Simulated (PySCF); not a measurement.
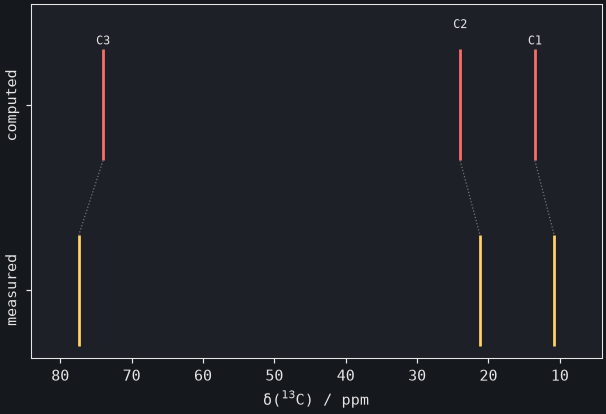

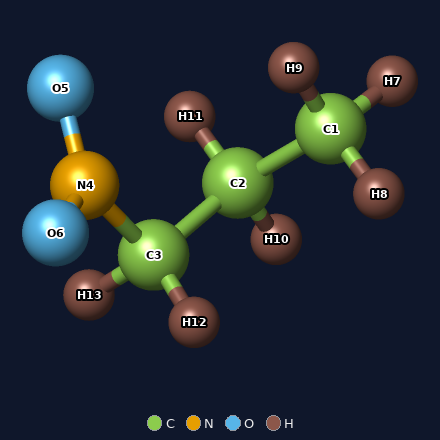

¹³C shifts of C₃H₇NO₂, SMILES CCC[N+](=O)[O-] against TMS: GIAO KT3/pcSseg-1 (PySCF) for one gas-phase conformer (PBE0-D3(BJ)/def2-SVP, like atoms averaged; labels name one atom of each set) above, published measurements (solution) below; dotted lines join the same nuclei. Only nuclei with a measured value are shown, one named for each set of like atoms.

Q: How well does the calculation match?

A: Mean error 0.7 ppm, mean absolute error 3.0 ppm; the largest is −3.4 ppm, for C3.

Q: Is the order of the signals reproduced?

A: Yes, no dotted lines cross.

The KT3/pcSseg-1 NMR shielding run behind this (13 atoms in its input) took 17 s on one thread of Arm Neoverse V1, with a peak memory of 0.7 GiB. The host was shared with other jobs.
